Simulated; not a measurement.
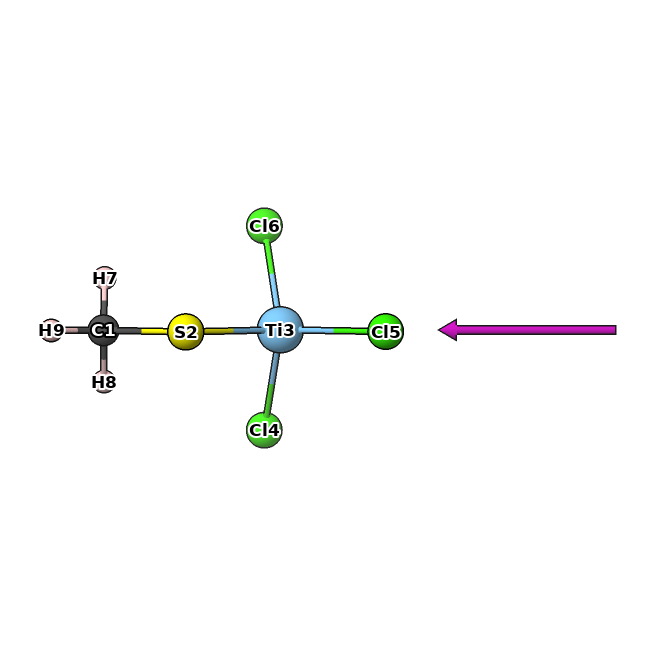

The arrow beside the molecule shows the direction of the dipole moment, from the negative to the positive end (its length means nothing). The species is neutral and a spin singlet. The geometry was computed by an optimisation with PBE-D4/def2-SVP. No frequency run is at hand to confirm it as a minimum. Method: RKS PBE-D4/def2-SVP.

Question: How large is the dipole moment?

Answer: 1.93 D; it points from the side of Cl5 to the side of H9 (the outermost atoms at the two ends).

Time and hardware: a run of the calculation behind this (9 atoms in its input) needed 7.5 s of wall time on 8 threads of Arm Neoverse V2. The host was shared, so the time is rough. The program was a development build.
